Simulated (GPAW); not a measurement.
# Electron bands of CsH with and without spin–orbit coupling

A single layer of CsH with a hexagonal cell, flat, with a = 4.908 Å in the plane. Bands by LDA in GPAW; spin–orbit coupling was added to the finished states, not iterated to self-consistency. Each panel has its zero at its own valence-band top.

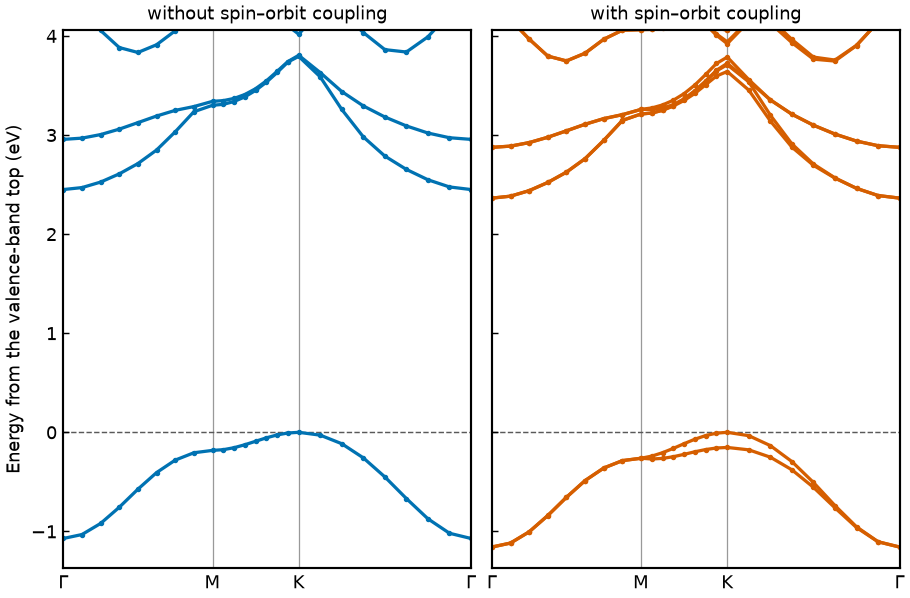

With spin–orbit coupling the gap on this path goes from 2.45 to 2.36 eV.

Values given without a source come from calculations.

Measured cost of this study's runs, whether or not they are used above (GPAW, LDA, CsH, 2 atoms, cutoff 600 eV), all on 4 MPI ranks of Arm Neoverse V1, shared host:

| run | k-mesh | wall time |
| --- | --- | --- |
| SCF | 9×9×1 | 8.8 s |
| bands | – | 15 s |

Each time is that of one step. Some steps read the files of earlier runs, which need not all be listed here.
